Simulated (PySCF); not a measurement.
```xyz
17
charge 0, multiplicity 1
C     2.3513    0.9625   -1.6643
C     1.8795   -0.0955   -1.0461
C     1.0771    0.1661    0.1936
O    -0.3101   -0.2591    0.1908
C    -1.1139    0.7314   -0.5552
Ga   -1.2699   -2.0145    1.3051
H     2.3396    1.9362   -1.2116
H     2.8056    1.0258   -2.6787
H     1.8695   -1.1069   -1.3751
H     1.3483    1.2331    0.4236
H     1.5221   -0.4201    0.9589
H    -2.0032    0.9609    0.0484
H    -1.4788    0.4192   -1.5606
H    -0.5663    1.5980   -0.7190
H    -0.5677   -3.1880    0.4788
H    -2.6463   -1.4206    0.6376
H    -0.9985   -1.7376    2.7382
```

Geometry: a frame of a GFN2-xTB molecular-dynamics simulation, not a minimum.

Describe the molecule in this file.

The molecule is C₄H₁₁GaO. As SMILES it reads `C=CC[O+](C)[GaH3-]`. Among its groups: alkene. Coordination, clear cases only: 2 C trigonal planar; 2 C tetrahedral; 1 O trigonal planar.

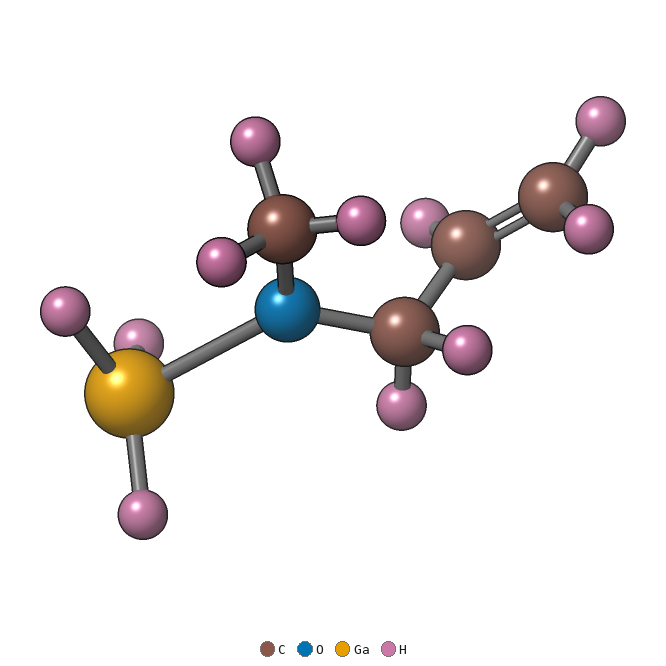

Run time: the PBE0/pcSseg-1 NMR shielding run behind this (17 atoms in its input) took 92 s on one thread (processor not recorded).
